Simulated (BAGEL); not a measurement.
**C3H3F3 (3,3,3-trifluoropropene): HF/STO-3G (density fitting with cc-pvqz-jkfit)**

What is the vertical ionisation energy of C3H3F3 (3,3,3-trifluoropropene) at HF/STO-3G (density fitting with cc-pvqz-jkfit)? 

Program for the calculation: BAGEL 1.2.2.

## (1) The system as given

The species is C3H3F3 (9 atoms), meant as a singlet with charge 0. As SMILES, `C=CC(F)(F)F`. Geometry: relaxed at PBE0-D4/def2-TZVP.

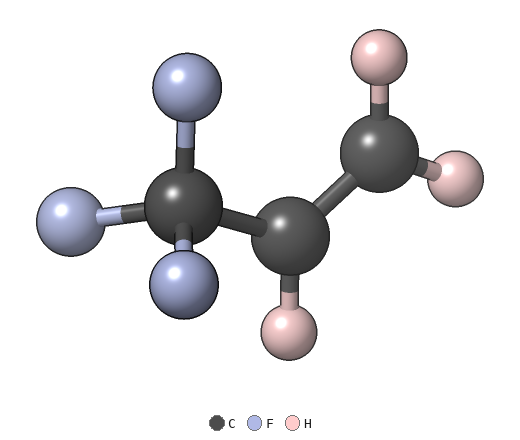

Viewed from a chosen angle; carbon dark grey, fluorine light blue, hydrogen pink.

## (2) The energy at HF/STO-3G (density fitting with cc-pvqz-jkfit)

input.json reads:

```json
{ "bagel": [

{
  "title": "molecule",
  "basis": "sto-3g",
  "df_basis": "cc-pvqz-jkfit",
  "angstrom": true,
  "geometry": [
    { "atom": "C", "xyz": [    0.185110,   -1.279250,    0.558490 ] },
    { "atom": "C", "xyz": [   -0.498610,   -0.194110,    0.244670 ] },
    { "atom": "C", "xyz": [    0.092490,    0.961700,   -0.490280 ] },
    { "atom": "F", "xyz": [   -0.564360,    1.187930,   -1.638800 ] },
    { "atom": "F", "xyz": [    0.002970,    2.088280,    0.233990 ] },
    { "atom": "F", "xyz": [    1.380490,    0.784820,   -0.795380 ] },
    { "atom": "H", "xyz": [    1.229760,   -1.386130,    0.292520 ] },
    { "atom": "H", "xyz": [   -0.283400,   -2.095970,    1.093340 ] },
    { "atom": "H", "xyz": [   -1.544440,   -0.067270,    0.501440 ] }
  ]
},
{ "title": "hf" },
{ "title": "print", "file": "orbitals.molden", "orbitals": true }

]}
```

Started as:

```bash
$ BAGEL_NUM_THREADS=1 BAGEL input.json > input.out
```

The program printed:

```text
* using 1 threads per process

  ===============================================================
  ===============================================================

  *** Geometry ***

  { "atom" : "C", "xyz" : [      0.349807,     -2.417432,      1.055393 ] },
  { "atom" : "C", "xyz" : [     -0.942236,     -0.366815,      0.462359 ] },
  { "atom" : "C", "xyz" : [      0.174781,      1.817350,     -0.926495 ] },
  { "atom" : "F", "xyz" : [     -1.066486,      2.244862,     -3.096883 ] },
  { "atom" : "F", "xyz" : [      0.005612,      3.946277,      0.442177 ] },
  { "atom" : "F", "xyz" : [      2.608748,      1.483095,     -1.503050 ] },
  { "atom" : "H", "xyz" : [      2.323910,     -2.619406,      0.552783 ] },
  { "atom" : "H", "xyz" : [     -0.535548,     -3.960809,      2.066113 ] },
  { "atom" : "H", "xyz" : [     -2.918569,     -0.127122,      0.947584 ] },

  Number of auxiliary basis functions:      789

  Since a DF basis is specified, we compute 2- and 3-index integrals:
    o Being stored without compression. Storage requirement is 0.007 GB

  Number of basis functions:       33
  Number of electrons      :       48

    * METHOD: MOLECULE                             0.61

  *** RHF ***

  === Nuclear Repulsion ===
   252.9053320970

      * DIIS with orbital gradients will be used.

  === RHF iteration (sto-3g) ===
      0       -407.84937378          0.02381053           0.05
      1       -408.02025601          0.00685456           0.05
      2       -408.03375316          0.00148227           0.05
      3       -408.03492200          0.00058152           0.05
      4       -408.03508708          0.00008201           0.05
      5       -408.03509140          0.00001073           0.05
      6       -408.03509147          0.00000256           0.05
      7       -408.03509147          0.00000100           0.05
      8       -408.03509147          0.00000016           0.05
      9       -408.03509147          0.00000005           0.05
     10       -408.03509147          0.00000002           0.05
     11       -408.03509147          0.00000000           0.05
    * SCF iteration converged.

    * Permanent dipole moment:
           (    0.152832,     0.574837,    -0.322561) a.u.

    * METHOD: HF                                   0.68

    * METHOD: PRINT                                0.00

  ===============================================================
```

Run time: 1.4 s. Hardware: 1 thread of Arm Neoverse V1, shared host; peak memory 0.085 GiB.

## (3) The doublet cation

input.json, as its differences from that of step 2:

```diff
@@ -6,3 +6,3 @@
   "df_basis": "cc-pvqz-jkfit",
-  "angstrom": true,
+  "angstrom": "true",
   "geometry": [
@@ -19,4 +19,12 @@
 },
-{ "title": "hf" },
-{ "title": "print", "file": "orbitals.molden", "orbitals": true }
+{
+  "title": "uhf",
+  "charge": 1,
+  "nopen": 1
+},
+{
+  "title": "print",
+  "file": "orbitals.molden",
+  "orbitals": "true"
+}
```

Started as:

```bash
$ BAGEL_NUM_THREADS=1 BAGEL input.json > input.out
```

The program printed:

```text
* using 1 threads per process

  ===============================================================
  ===============================================================

  *** Geometry ***

  { "atom" : "C", "xyz" : [      0.349807,     -2.417432,      1.055393 ] },
  { "atom" : "C", "xyz" : [     -0.942236,     -0.366815,      0.462359 ] },
  { "atom" : "C", "xyz" : [      0.174781,      1.817350,     -0.926495 ] },
  { "atom" : "F", "xyz" : [     -1.066486,      2.244862,     -3.096883 ] },
  { "atom" : "F", "xyz" : [      0.005612,      3.946277,      0.442177 ] },
  { "atom" : "F", "xyz" : [      2.608748,      1.483095,     -1.503050 ] },
  { "atom" : "H", "xyz" : [      2.323910,     -2.619406,      0.552783 ] },
  { "atom" : "H", "xyz" : [     -0.535548,     -3.960809,      2.066113 ] },
  { "atom" : "H", "xyz" : [     -2.918569,     -0.127122,      0.947584 ] },

  Number of auxiliary basis functions:      789

  Since a DF basis is specified, we compute 2- and 3-index integrals:
    o Being stored without compression. Storage requirement is 0.007 GB

  Number of basis functions:       33
  Number of electrons      :       48

    * METHOD: MOLECULE                             0.60

  *** Open-shell HF ***

  === Nuclear Repulsion ===
   252.9053320970

      * DIIS with orbital gradients will be used.

  === UHF iteration (sto-3g) ===
      0       -407.44836056          0.05557478           0.10
      1       -407.69680867          0.01653428           0.09
      2       -407.71808917          0.00533224           0.09
      3       -407.72063271          0.00136936           0.09
      4       -407.72118428          0.00024688           0.09
      5       -407.72121261          0.00009355           0.09
      6       -407.72122181          0.00003589           0.09
      7       -407.72122373          0.00001693           0.09
      8       -407.72122442          0.00000702           0.09
      9       -407.72122453          0.00000292           0.09
     10       -407.72122455          0.00000057           0.09
     11       -407.72122455          0.00000025           0.09
     12       -407.72122455          0.00000010           0.09
     13       -407.72122455          0.00000004           0.09
     14       -407.72122455          0.00000001           0.09
     15       -407.72122455          0.00000001           0.09
    * SCF iteration converged.

    * S^2 (UHF) is 0.7544

    * Permanent dipole moment:
           (    0.633037,     2.726859,    -1.502457) a.u.

    * METHOD: UHF                                  1.60

    * METHOD: PRINT                                0.00

  ===============================================================
```

It took 2.3 s on 1 thread of Arm Neoverse V1, shared host; peak memory 0.085 GiB.

## (4) Outcome

Level: HF/STO-3G (density fitting with cc-pvqz-jkfit).

| quantity | value |
| --- | --- |
| singlet C3H3F3: total energy | -408.03509 Eh |
| singlet C3H3F3: dipole moment | 1.72 D |
| singlet C3H3F3: HOMO energy | -9.71 eV |
| singlet C3H3F3: LUMO energy | 7.52 eV |
| singlet C3H3F3: HOMO–LUMO gap | 17.22 eV |
| doublet cation: total energy | -407.72122 Eh |
| doublet cation: ⟨S²⟩ | 0.754 |
| vertical ionisation energy (to the doublet cation) | 8.541 eV |

What this shows: Removing an electron at fixed nuclei costs 8.54 eV (197 kcal/mol). The negative HOMO energy of the first species, 9.71 eV, lies 1.17 eV above that difference. In a minimal basis such a difference can be off by several eV, whatever the method.
